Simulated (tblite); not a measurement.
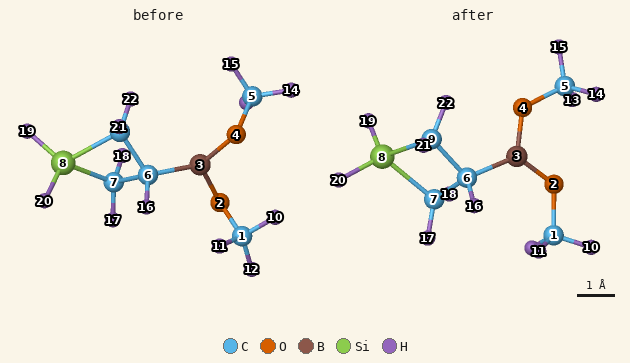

The structure of C₅H₁₃BO₂Si before (left) and after (right) a relaxation, at one scale.

Style: ball-and-stick. Shown face on.

Computed with GFN2-xTB geometry optimisation, gas phase (tblite 0.8.0). 

Question: Describe what moved and what it gained.

Answer: The atom that moves furthest after the best rigid fit is H12 (1.23 Å). By element the largest moves are H 1.23 Å, O 1.17 Å, C 0.60 Å, Si 0.38 Å, B 0.35 Å. Some distances before and after: O2–B3 1.490 → 1.365 Å, B3–O4 1.451 → 1.354 Å, C6–C9 1.503 → 1.551 Å, C7–Si8 1.860 → 1.907 Å. Bond angles that change, for instance: C1–O2–B3 104.2° → 124.5°, O2–B3–C6 115.7° → 124.4°, B3–O4–C5 113.7° → 121.9°. Among other motions, torsion angles change about O2–B3 by about 100°, C1–O2 by about 90°, O4–C5 by about 75°. After 134 geometry steps the energy has fallen by 49.7 kcal/mol.

The GFN2-xTB geometry optimisation behind this (22 atoms in its input) took 2.1 s of wall time on one thread of Arm Neoverse N1, with a peak memory of 0.18 GiB. The host was shared, so the time is rough.
